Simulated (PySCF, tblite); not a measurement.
# C₇H₈GeN₂: geometry, infrared bands and NMR shifts

Wanted: the infrared bands and NMR shifts of C₇H₈GeN₂ (`N#[C][GeH2][NH]c1ccccc1`), by calculation.

The runs use tblite 0.8.0 and PySCF 2.14.0, with density-fitted response routines of our own; the level of theory stands in each step. All values are computed, except where a source is named. Atoms count from 0, in the outputs and in this text.

## 1. Starting geometry

18 atoms, charge 0, multiplicity 1; geometry from: force field or distance geometry start.

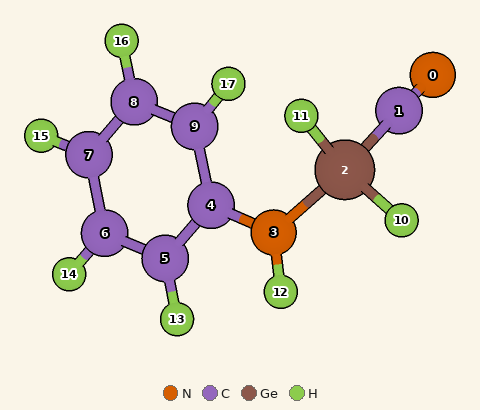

As it starts; nitrogen orange, carbon purple, germanium brown, hydrogen green, atoms numbered.

## 2. Geometry optimisation with GFN2-xTB

The job: settings as JSON, then the geometry in Å.

```
{"job": {"kind": "relax", "xc": "GFN2-xTB", "basis": "xTB"}, "charge": 0, "multiplicity": 1}
N      3.353500     1.257200    -2.027400
C      3.105900     0.613300    -1.109100
Ge     2.734500    -0.460500     0.421900
N      1.037100    -1.236000     0.211000
C     -0.192900    -0.509700     0.097900
C     -1.389900    -1.209100    -0.157500
C     -2.596400    -0.520900    -0.288400
C     -2.625100     0.871800    -0.164400
C     -1.448500     1.572300     0.080000
C     -0.242500     0.894500     0.214000
H      3.794600    -1.570300     0.545100
H      2.737500     0.419900     1.696100
H      1.009900    -2.285800     0.194600
H     -1.370700    -2.288000    -0.250500
H     -3.513500    -1.064300    -0.473300
H     -3.573100     1.397000    -0.256900
H     -1.480900     2.656900     0.174500
H      0.651700     1.467800     0.407400
```

Started as:

```
OMP_NUM_THREADS=1 python probes_run.py task.json out
```

One launch serves the whole session: the jobs run in the order shown.

The program printed:

```text
step      E/eV     max force
  0    -728.50314    1.625
  1    -728.56901    2.056
  2    -728.60023    2.175
  3    -728.66405    0.440
  4    -728.68165    0.465
  5    -728.70044    0.447
  6    -728.70843    0.266
  7    -728.71434    0.192
  8    -728.71919    0.280
  9    -728.72492    0.260
 10    -728.72878    0.170
 11    -728.73090    0.102
 12    -728.73215    0.081
 13    -728.73319    0.080
 14    -728.73408    0.077
 15    -728.73469    0.054
 16    -728.73510    0.043
 17    -728.73543    0.038
 18    -728.73566    0.030
 19    -728.73579    0.024
 20    -728.73590    0.028
 21    -728.73604    0.028
 22    -728.73618    0.029
 23    -728.73629    0.025
 24    -728.73636    0.027
 25    -728.73645    0.032
 26    -728.73658    0.036
 27    -728.73673    0.035
 28    -728.73683    0.020
 29    -728.73688    0.017
 30    -728.73693    0.020
 31    -728.73699    0.026
 32    -728.73708    0.028
 33    -728.73717    0.019
 34    -728.73724    0.021
 35    -728.73729    0.023
 36    -728.73734    0.021
 37    -728.73739    0.016
 38    -728.73744    0.016
 39    -728.73750    0.023
 40    -728.73758    0.030
 41    -728.73766    0.035
 42    -728.73774    0.026
 43    -728.73780    0.025
 44    -728.73787    0.022
 45    -728.73797    0.031
 46    -728.73807    0.033
 47    -728.73814    0.018
 48    -728.73817    0.012
 49    -728.73820    0.015
 50    -728.73824    0.028
 51    -728.73830    0.034
 52    -728.73836    0.026
 53    -728.73840    0.014
 54    -728.73843    0.014
 55    -728.73848    0.026
 56    -728.73856    0.038
 57    -728.73865    0.038
 58    -728.73874    0.021
 59    -728.73879    0.015
 60    -728.73883    0.016
 61    -728.73887    0.019
 62    -728.73892    0.017
 63    -728.73897    0.016
 64    -728.73902    0.016
 65    -728.73906    0.019
 66    -728.73909    0.016
 67    -728.73912    0.011
 68    -728.73914    0.012
 69    -728.73918    0.017
 70    -728.73922    0.020
 71    -728.73925    0.017
 72    -728.73928    0.011
 73    -728.73932    0.016
 74    -728.73936    0.019
 75    -728.73942    0.020
 76    -728.73946    0.015
 77    -728.73950    0.013
 78    -728.73952    0.010
```

Step by step: (not every step is listed)

```
step  energy from step 0 (eV)  largest force (eV/Å)
   0                   0.0000                1.6252
   1                  -0.0659                2.0564
   2                  -0.0971                2.1752
   3                  -0.1609                0.4403
   4                  -0.1785                0.4654
   5                  -0.1973                0.4465
   6                  -0.2053                0.2659
   7                  -0.2112                0.1918
   8                  -0.2160                0.2802
  14                  -0.2309                0.0773
  20                  -0.2328                0.0284
  26                  -0.2334                0.0357
  32                  -0.2339                0.0280
  38                  -0.2343                0.0158
  44                  -0.2347                0.0217
  50                  -0.2351                0.0281
  56                  -0.2354                0.0377
  62                  -0.2358                0.0173
  68                  -0.2360                0.0121
  73                  -0.2362                0.0162
  74                  -0.2362                0.0191
  75                  -0.2363                0.0204
  76                  -0.2363                0.0151
  77                  -0.2364                0.0132
  78                  -0.2364                0.0100
```

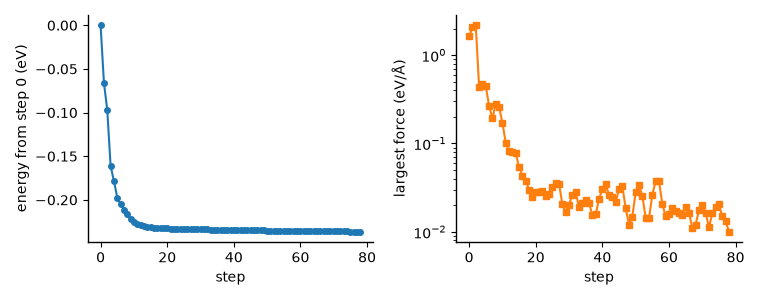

Energy and force, step by step.

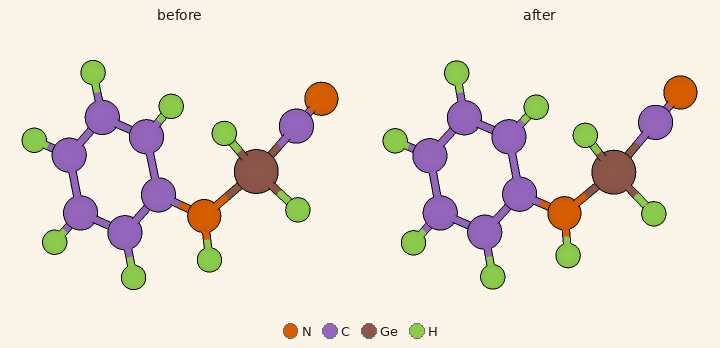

Before and after, at one scale.

Distances of close pairs at the start and the end, largest changes first:

```
   bond  before (Å)  after (Å)  change (Å)
 Ge2–N3       1.878      1.806      -0.072
Ge2–H11       1.549      1.504      -0.045
  N3–C4       1.433      1.388      -0.045
Ge2–H10       1.540      1.496      -0.043
 N3–H12       1.050      1.010      -0.040
 C1–Ge2       1.907      1.926      +0.019
  C4–C9       1.410      1.392      -0.018
  C4–C5       1.410      1.394      -0.016
```

The next job starts from the end point, and lists it.

## 3. Vibrational analysis with GFN2-xTB

The job: settings as JSON, then the geometry in Å.

```
{"job": {"kind": "ir", "xc": "GFN2-xTB", "basis": "xTB"}, "charge": 0, "multiplicity": 1}
N      3.425958     1.380203    -1.879722
C      3.140512     0.683791    -1.017606
Ge     2.669188    -0.477296     0.445045
N      1.025145    -1.176552     0.180633
C     -0.185394    -0.506559     0.069218
C     -1.373668    -1.213118    -0.107123
C     -2.574233    -0.538613    -0.216921
C     -2.612010     0.844114    -0.153446
C     -1.434262     1.551190     0.023719
C     -0.231364     0.883174     0.134492
H      3.606958    -1.643230     0.451690
H      2.746227     0.359843     1.691706
H      0.931211    -2.179536     0.109796
H     -1.347436    -2.293357    -0.159547
H     -3.487692    -1.098226    -0.353778
H     -3.551095     1.367670    -0.244208
H     -1.451738     2.629701     0.074633
H      0.694934     1.433120     0.266449
```

The program printed:

```text
mode    cm-1     km/mol
  1      36.9      1.87
  2      46.0      1.51
  3      98.8      4.67
  4     134.2      6.52
  5     219.3      4.14
  6     256.5      6.52
  7     286.2     11.14
  8     310.2     39.07
  9     374.3      9.98
 10     394.7     53.41
 11     455.2     20.68
 12     464.8     42.81
 13     473.5      0.34
 14     535.9     52.72
 15     584.5      8.37
 16     631.5     20.77
 17     654.4      0.96
 18     695.8    181.38
 19     697.0    101.90
 20     748.6     20.88
 21     783.2    193.21
 22     848.9      2.13
 23     863.0     39.99
 24     870.5      1.01
 25     918.0      0.08
 26     922.9      0.01
 27     985.8      3.66
 28    1083.7      0.13
 29    1120.6      3.61
 30    1179.0      0.61
 31    1191.8      3.28
 32    1204.3     18.75
 33    1287.2     78.56
 34    1310.2    204.26
 35    1337.1     30.52
 36    1450.1      7.62
 37    1480.5    127.01
 38    1587.2      4.47
 39    1604.9    106.45
 40    1952.2    260.18
 41    2036.1    372.27
 42    2338.9     28.19
 43    3006.6     78.83
 44    3059.6     35.34
 45    3082.0      3.45
 46    3085.7     70.82
 47    3100.0     56.64
 48    3415.0      1.15
```

The strongest bands and the atoms that carry them (share of the mass-weighted mode):

```
cm⁻¹  km/mol                                atoms
 696   181.4                    H10 50 %, N3 30 %
 697   101.9                    H11 62 %, N3 16 %
 783   193.2                   H11 48 %, H10 46 %
1310   204.3  N3 18 %, C4 17 %, H14 15 %, C5 14 %
1480   127.0            C4 24 %, C6 13 %, C8 13 %
1605   106.5   C9 23 %, C6 22 %, C5 19 %, C8 18 %
1952   260.2                   H11 88 %, H10 11 %
2036   372.3                   H10 88 %, H11 11 %
```

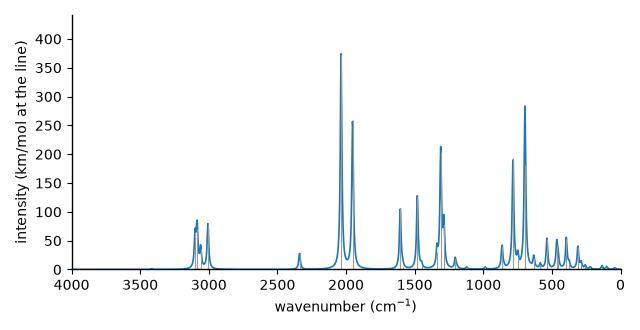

The infrared spectrum from these modes, unscaled. Lines are broadened to a width of 14 cm⁻¹ (Lorentzian).

## 4. Nuclear shieldings: PBE0/pcSseg-1

The job, as its differences from that of step 3:

```diff
@@ -1,2 +1,2 @@
-{"job": {"kind": "ir", "xc": "GFN2-xTB", "basis": "xTB"}, "charge": 0, "multiplicity": 1}
+{"job": {"kind": "nmr", "xc": "PBE0", "basis": "pcSseg-1"}, "charge": 0, "multiplicity": 1}
 N      3.425958     1.380203    -1.879722
```

With the program's defaults for keys left out, this is: GIAO PBE0/pcSseg-1 NMR shielding, non-relativistic, gas phase.

The program printed:

```text
coarse grid: 73696 points
cycle   1  E = -2456.9566384904  dE =  1.043e+00  |g| = 1.022e+00  |ddm| = 4.409e+00
cycle   2  E = -2456.7821532433  dE =  1.745e-01  |g| = 1.336e+00  |ddm| = 1.589e+00
cycle   3  E = -2457.0407956624  dE = -2.586e-01  |g| = 4.357e-01  |ddm| = 1.046e+00
cycle   4  E = -2457.0804563606  dE = -3.966e-02  |g| = 8.111e-02  |ddm| = 2.655e-01
cycle   5  E = -2457.0815558822  dE = -1.100e-03  |g| = 1.278e-02  |ddm| = 5.648e-02
cycle   6  E = -2457.0815833813  dE = -2.750e-05  |g| = 6.552e-03  |ddm| = 1.515e-02
cycle   7  E = -2457.0815928982  dE = -9.517e-06  |g| = 9.253e-04  |ddm| = 5.695e-03
final grid: 156456 points
cycle   8  E = -2457.0816280156  dE =  7.097e-08  |g| = 1.159e-03  |ddm| = 3.136e-03
cycle   9  E = -2457.0816273972  dE =  6.183e-07  |g| = 1.956e-03  |ddm| = 2.636e-03
cycle  10  E = -2457.0816283195  dE = -9.223e-07  |g| = 3.519e-04  |ddm| = 1.695e-03
cycle  11  E = -2457.0816283460  dE = -2.651e-08  |g| = 8.449e-05  |ddm| = 2.760e-04
cycle  12  E = -2457.0816283475  dE = -1.538e-09  |g| = 1.624e-05  |ddm| = 6.523e-05
cycle  13  E = -2457.0816283476  dE = -4.775e-11  |g| = 4.674e-06  |ddm| = 1.699e-05
converged SCF energy = -2457.0816283476

GIAO shielding tensors (ppm)
atom      isotropic    diamagn.    paramagn.     s11        s22        s33       span
  0 N      -93.684     337.730    -431.414   -303.574   -281.765    304.286    607.860
  1 C       65.712     263.536    -197.824    -48.097    -45.173    290.407    338.503
  2 Ge    1497.832    2754.143   -1256.311   1403.827   1477.181   1612.488    208.661
  3 N      201.388     331.002    -129.614    162.600    176.125    265.440    102.840
  4 C       35.560     253.658    -218.097    -56.344     13.826    149.199    205.543
  5 C       67.479     254.661    -187.182    -21.873     65.028    159.281    181.153
  6 C       51.464     253.331    -201.866    -59.381     37.788    175.986    235.367
  7 C       63.135     254.778    -191.643    -42.070     51.910    179.566    221.635
  8 C       51.638     252.656    -201.018    -59.111     36.857    177.168    236.278
  9 C       69.458     258.648    -189.190    -20.795     61.126    168.042    188.837
 10 H       26.965      26.166       0.798     19.954     22.120     38.820     18.866
 11 H       26.448      27.588      -1.140     20.369     21.199     37.777     17.407
 12 H       28.588      35.206      -6.617     18.518     28.879     38.368     19.850
 13 H       24.904      32.697      -7.792     20.752     24.548     29.413      8.660
 14 H       24.194      29.682      -5.488     20.813     24.823     26.946      6.133
 15 H       24.623      29.913      -5.290     21.320     25.807     26.741      5.421
 16 H       24.095      31.408      -7.313     20.619     24.228     27.438      6.819
 17 H       24.796      36.137     -11.340     19.744     23.752     30.893     11.149
```

Run time: 2.7 min. Hardware: 1 thread of Intel Xeon at 2.50GHz, shared host; peak memory 1.1 GiB.

The references, computed at this level on geometries of the same kind, shield at (ppm): 1H TMS 31.72, 13C TMS 186.9, 15N NH3 267.7, 73Ge GeMe4 1331. Their shielding less the atom's gives the shift. The references are single molecules in the gas phase, so shifts against H2O, NH3, PH3, H3PO4 or CFCl3 are not on the usual liquid scales and can be off by tens of ppm. Atoms listed in one row are averaged.

```
   atoms                             environment  σ (ppm)  δ (ppm)
      C4        aromatic carbon bearing nitrogen     35.6    151.4
  C6, C8                             aromatic CH     51.6    135.4
      C7                             aromatic CH     63.1    123.8
      C1                          nitrile carbon     65.7    121.2
  C5, C9                             aromatic CH     68.5    118.5
H14, H16              hydrogen on an aromatic CH    24.14     7.57
     H15              hydrogen on an aromatic CH    24.62     7.09
H13, H17              hydrogen on an aromatic CH    24.85     6.87
H10, H11  hydrogen on a germanium bonded to C, N    26.71     5.01
     H12    hydrogen on an aniline-type nitrogen    28.59     3.13
      N0                        nitrile nitrogen    -93.7    361.4
      N3                   aniline-type nitrogen    201.4     66.3
     Ge2           germanium bonded to C, N, 2 H     1498     -167
```

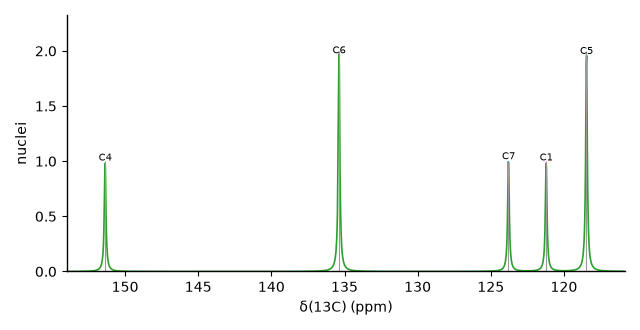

13C lines at the computed shifts, without couplings. Lines are broadened to a width of 0.13 ppm (Lorentzian).

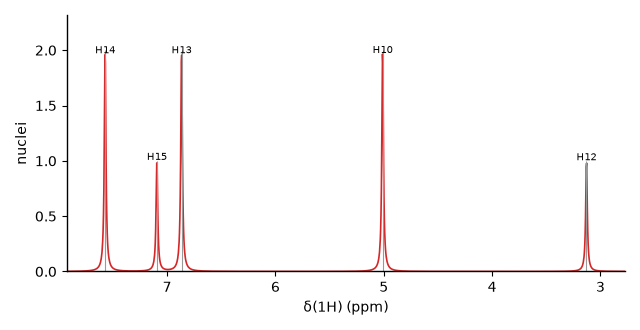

1H lines at the computed shifts, without couplings. Lines are broadened to a width of 0.02 ppm (Lorentzian).

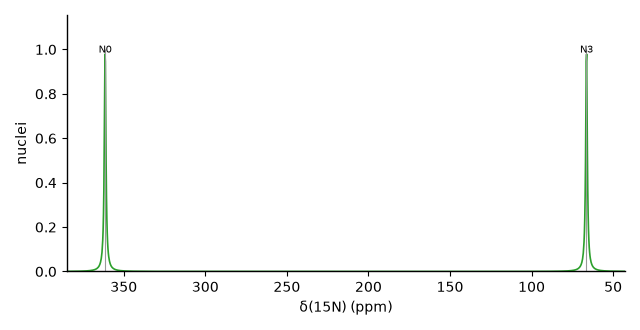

15N lines at the computed shifts, without couplings. Lines are broadened to a width of 1 ppm (Lorentzian).

The run also stored atomic charges by several schemes (e):

```
 atoms  Mulliken    IAO  Hirshfeld  ESP fit
    N0     -0.22  -0.19      -0.20    -0.39
    C1     -0.20  -0.15      -0.04     0.20
   Ge2      0.71   0.79       0.45     0.36
    N3     -0.78  -0.58      -0.21    -0.60
    C4      0.22   0.12       0.05     0.34
C5, C9     -0.13  -0.20      -0.07    -0.27
C6, C8     -0.07  -0.14      -0.05    -0.10
    C7     -0.09  -0.18      -0.07    -0.23
```

Hirshfeld charges:

N0 -0.20; C1 -0.04; Ge2 0.45; N3 -0.21; C4 0.05; C5 -0.07; C6 -0.05; C7 -0.07; C8 -0.04; C9 -0.07; H10 -0.04; H11 -0.05; H12 0.12; H13 0.04; H14 0.05; H15 0.05; H16 0.05; H17 0.04

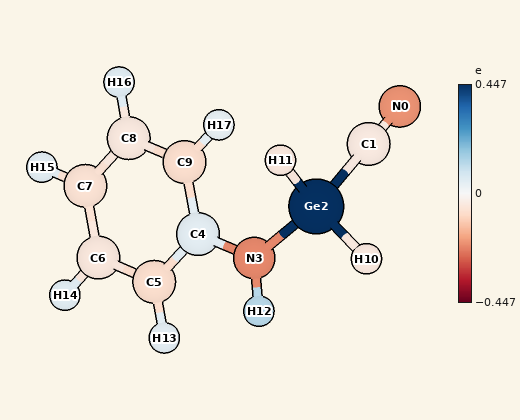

Hirshfeld charges, as colours on the atoms.

Mayer bond orders: N0–C1 2.96, C1–Ge2 0.75, Ge2–N3 0.87, N3–C4 0.98, C4–C5 1.37, C5–C6 1.48, C6–C7 1.43, C7–C8 1.43, C8–C9 1.48, C9–C4 1.34.

Ring of atoms C4, C5, C6, C7, C8, C9: NICS(0) -8.7, NICS(1) -10.6, NICS(1)zz -25.9 ppm (means of both faces).

## 5. Outcome

| quantity | value |
| --- | --- |
| strongest single infrared mode (GFN2-xTB) | 2036 cm⁻¹, 372 km/mol |
| zero-point energy (GFN2-xTB) | 78.9 kcal/mol |
| 13C shifts against TMS (PBE0/pcSseg-1, means over atoms taken as alike) | 151.4, 135.4, 123.8, 121.2, 118.5 ppm |
| 1H shifts against TMS (PBE0/pcSseg-1, means over atoms taken as alike) | 7.57, 7.09, 6.87, 5.01, 3.13 ppm |
| 15N shifts against NH3 (PBE0/pcSseg-1) | 361.4, 66.3 ppm |
| 73Ge shifts against GeMe4 (PBE0/pcSseg-1) | -167 ppm |

**Reading.** Relaxing lowered the energy by 0.236 eV in 78 steps; the close pair that moved most is Ge2–N3, from 1.878 to 1.806 Å. No mode is imaginary among the 48: a minimum at this level. The strongest single mode, at 2036 cm⁻¹, moves mainly H10. GFN2-xTB is a fitted tight-binding method: band positions and strengths are rough. Its intensities can rank the bands wrongly. At PBE0/pcSseg-1: The largest span, 608 ppm, is at N0, where the paramagnetic term is -431 ppm. NICS(1)zz of -26 ppm above the planar ring from C4 marks a diatropic (aromatic) ring current. Spin-orbit coupling is left out, which matters for shieldings and couplings at and beside the heavy atoms.
